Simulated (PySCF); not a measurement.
## Spin–spin coupling calculation, with input and output: C5H7F

System: C5H7F.
Method: PBE0/Sadlej pVTZ indirect spin-spin coupling, non-relativistic, gas phase (PySCF 2.14.0).

The geometry comes from this level: GFN2-xTB. It belongs to a series of runs on one base structure; here: PBE0/Sadlej pVTZ. Figures and captions count atoms from 1; the log counts them from 0 in places.

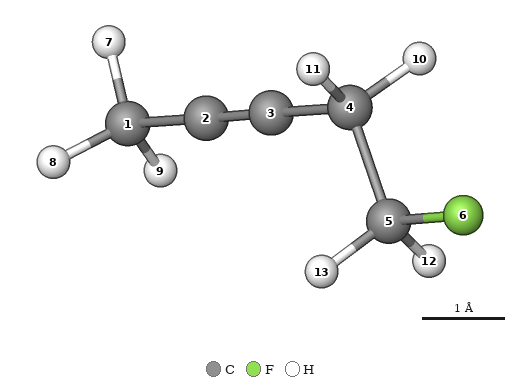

The structure as given in the input (ball-and-stick view, seen at a tilt; atoms are numbered from 1 in the order of the input). Bond lengths as drawn: C–C 1.20 to 1.53 Å, C–F 1.37 Å and C–H 1.09 Å.

**Input file**
```
{"job": {"kind": "j", "xc": "PBE0", "basis": "Sadlej pVTZ"}, "charge": 0, "multiplicity": 1}
C      2.737931    -0.214237     0.035335
C      1.327146     0.019444     0.254796
C      0.161121     0.217693     0.446190
C     -1.253258     0.452033     0.666083
C     -2.080331    -0.194902    -0.441729
F     -3.418637     0.032118    -0.225278
H      3.309794     0.132835     0.895687
H      3.072334     0.323372    -0.851774
H      2.922081    -1.279135    -0.105821
H     -1.551903     0.032729     1.631168
H     -1.451019     1.527669     0.683000
H     -1.940452    -1.280702    -0.463062
H     -1.839195     0.231570    -1.420915
```

The first line tells a small driver script what to run in PySCF; the rest is the geometry in Å.

Run on 1 CPU thread, shared host.

Command:
```bash
OMP_NUM_THREADS=1 python <driver script> task.json out
```

**What the program printed**
```
coarse grid: 10856 points
cycle   1  E = -294.1901575062  dE =  6.909e-01  |g| = 4.904e-01  |ddm| = 4.443e+01
cycle   2  E = -294.1692490251  dE =  2.091e-02  |g| = 6.330e-01  |ddm| = 7.288e+00
cycle   3  E = -294.2407991504  dE = -7.155e-02  |g| = 8.373e-02  |ddm| = 3.440e+00
cycle   4  E = -294.2419098498  dE = -1.111e-03  |g| = 4.012e-02  |ddm| = 1.179e+00
cycle   5  E = -294.2422207605  dE = -3.109e-04  |g| = 2.008e-02  |ddm| = 2.770e-01
cycle   6  E = -294.2423183436  dE = -9.758e-05  |g| = 3.062e-03  |ddm| = 1.393e-01
cycle   7  E = -294.2423207446  dE = -2.401e-06  |g| = 5.118e-04  |ddm| = 4.148e-02
final grid: 105248 points
cycle   8  E = -294.2525280242  dE = -2.962e-05  |g| = 6.673e-03  |ddm| = 8.670e-01
cycle   9  E = -294.2525247768  dE =  3.247e-06  |g| = 8.096e-03  |ddm| = 2.051e-01
cycle  10  E = -294.2525386827  dE = -1.391e-05  |g| = 1.111e-03  |ddm| = 8.303e-02
cycle  11  E = -294.2525389063  dE = -2.236e-07  |g| = 2.248e-04  |ddm| = 8.534e-03
cycle  12  E = -294.2525389107  dE = -4.449e-09  |g| = 1.699e-04  |ddm| = 1.328e-03
cycle  13  E = -294.2525389178  dE = -7.046e-09  |g| = 2.408e-05  |ddm| = 4.946e-04
cycle  14  E = -294.2525389179  dE = -1.268e-10  |g| = 7.293e-06  |ddm| = 2.479e-04
```

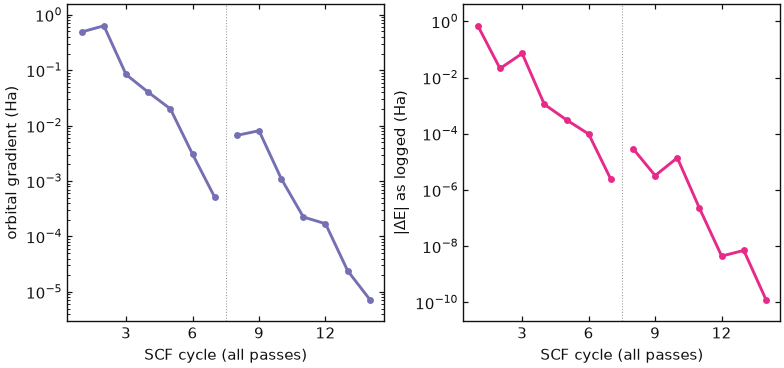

Convergence of the self-consistent field: orbital gradient and size of the energy change against the SCF cycle. The dotted line marks the change from a coarse to the final integration grid. The first 7 cycles use a coarse grid, the final grid takes over at cycle 8, and the field converges after 14 cycles in all.

```
converged SCF energy = -294.2525389179

Indirect spin-spin couplings (Hz)
  i      j    bonds     total        FC       PSO       DSO        SD
  0 C    1 C    1     68.242    69.669    -1.610     0.183         -
  0 C    2 C    2     12.438    12.833    -0.256    -0.139         -
  0 C    3 C    3      1.414     1.469     0.009    -0.064         -
  0 C    4 C    4     -1.476    -1.469     0.018    -0.025         -
  0 C    6 H    1    117.698   116.186     0.914     0.597         -
  0 C    7 H    1    117.604   116.091     0.914     0.598         -
  0 C    8 H    1    117.583   116.070     0.914     0.599         -
  0 C    9 H    4     -1.795    -1.713     0.142    -0.224         -
  0 C   10 H    4     -1.794    -1.713     0.142    -0.224         -
  1 C    2 C    1    188.547   183.232     5.161     0.154         -
  1 C    3 C    2     11.582    11.953    -0.252    -0.119         -
  1 C    4 C    3      3.102     3.190    -0.056    -0.032         -
  1 C    5 F    4      2.253     2.810     0.268    -0.258    -0.567
  1 C    6 H    2    -11.447   -11.257    -0.011    -0.179         -
  1 C    7 H    2    -11.486   -11.289    -0.017    -0.180         -
  1 C    8 H    2    -11.519   -11.323    -0.016    -0.179         -
  1 C    9 H    3      3.546     3.402     0.523    -0.378         -
  1 C   10 H    3      3.536     3.392     0.522    -0.378         -
  1 C   11 H    4     -0.265    -0.200     0.015    -0.080         -
  1 C   12 H    4     -0.265    -0.201     0.015    -0.080         -
  2 C    3 C    1     69.174    70.533    -1.597     0.238         -
  2 C    4 C    2     -0.365    -0.444     0.021     0.058         -
  2 C    5 F    3     22.110    23.113    -1.099    -0.260     0.357
  2 C    6 H    3      3.657     3.541     0.517    -0.401         -
  2 C    7 H    3      3.883     3.760     0.526    -0.404         -
  2 C    8 H    3      3.897     3.774     0.527    -0.404         -
  2 C    9 H    2    -11.611   -11.449    -0.089    -0.072         -
  2 C   10 H    2    -11.636   -11.474    -0.090    -0.072         -
  2 C   11 H    3      1.157     1.053    -0.012     0.116         -
  2 C   12 H    3      1.155     1.051    -0.012     0.116         -
  3 C    4 C    1     35.245    35.748    -0.743     0.241         -
  3 C    5 F    2     23.617    24.679    -1.634    -0.048     0.621
  3 C    6 H    4     -1.812    -1.735     0.125    -0.202         -
  3 C    7 H    4     -1.828    -1.749     0.129    -0.208         -
  3 C    8 H    4     -1.814    -1.734     0.129    -0.209         -
  3 C    9 H    1    119.332   117.845     0.558     0.928         -
  3 C   10 H    1    119.324   117.837     0.559     0.928         -
  3 C   11 H    2     -1.670    -1.546     0.003    -0.127         -
  3 C   12 H    2     -1.684    -1.561     0.003    -0.126         -
  4 C    5 F    1   -244.091  -287.625    24.668     0.709    18.157
  4 C    6 H    5      4.485     4.514     0.128    -0.157         -
  4 C    7 H    5      1.175     1.175     0.069    -0.068         -
  4 C    8 H    5      2.132     2.126     0.058    -0.052         -
  4 C    9 H    2     -8.136    -8.012    -0.060    -0.064         -
  4 C   10 H    2     -8.135    -8.011    -0.060    -0.064         -
  4 C   11 H    1    139.389   138.899    -0.540     1.030         -
  4 C   12 H    1    139.357   138.866    -0.539     1.030         -
  5 F    6 H    6      0.574     0.734     0.404    -0.643     0.079
  5 F    7 H    6     -0.207     0.069     0.257    -0.553     0.020
  5 F    9 H    3      4.622     4.175     1.117    -0.218    -0.451
  5 F   10 H    3      4.613     4.165     1.117    -0.219    -0.451
  5 F   11 H    2     43.613    39.026     9.158    -1.226    -3.344
  5 F   12 H    2     43.582    38.999     9.154    -1.225    -3.346
  6 H    7 H    2    -15.855   -15.273     2.292    -2.874         -
  6 H    8 H    2    -15.887   -15.303     2.291    -2.875         -
  6 H    9 H    5      2.287     2.452     0.406    -0.571         -
  6 H   10 H    5      1.202     1.383     0.457    -0.638         -
  6 H   11 H    6     -0.340    -0.175     0.454    -0.619         -
  6 H   12 H    6     -0.361    -0.183     0.490    -0.667         -
  7 H    8 H    2    -15.730   -15.149     2.291    -2.871         -
  7 H    9 H    5      4.622     4.913     0.752    -1.043         -
  7 H   10 H    5      2.298     2.468     0.419    -0.588         -
  7 H   11 H    6     -0.190    -0.087     0.280    -0.384         -
  8 H    9 H    5      1.208     1.396     0.472    -0.659         -
  8 H   10 H    5      4.639     4.931     0.755    -1.047         -
  8 H   12 H    6     -0.181    -0.105     0.201    -0.277         -
  9 H   10 H    2    -14.850   -14.459     1.701    -2.092         -
  9 H   11 H    3      3.726     3.783     0.274    -0.330         -
  9 H   12 H    3      8.859     9.744     1.961    -2.847         -
 10 H   11 H    3      8.880     9.766     1.961    -2.847         -
 10 H   12 H    3      3.743     3.799     0.271    -0.327         -
 11 H   12 H    2     -8.593    -8.040     1.595    -2.149         -
```

**Summary**

```json
{"quantity": "outcome", "value": "converged"}
{"quantity": "total energy", "value": "−294.252539 hartree"}
{"quantity": "HOMO", "value": "−7.41 eV"}
{"quantity": "LUMO", "value": "−0.11 eV"}
{"quantity": "dipole moment", "value": "2.14 D"}
{"quantity": "wall time", "value": "56 s"}
{"quantity": "peak memory", "value": "0.79 GiB"}
```

Settings chosen away from the usual ones: PBE0/Sadlej pVTZ.

Hardware used: one thread of Arm Neoverse N1. The machine was shared with other jobs.
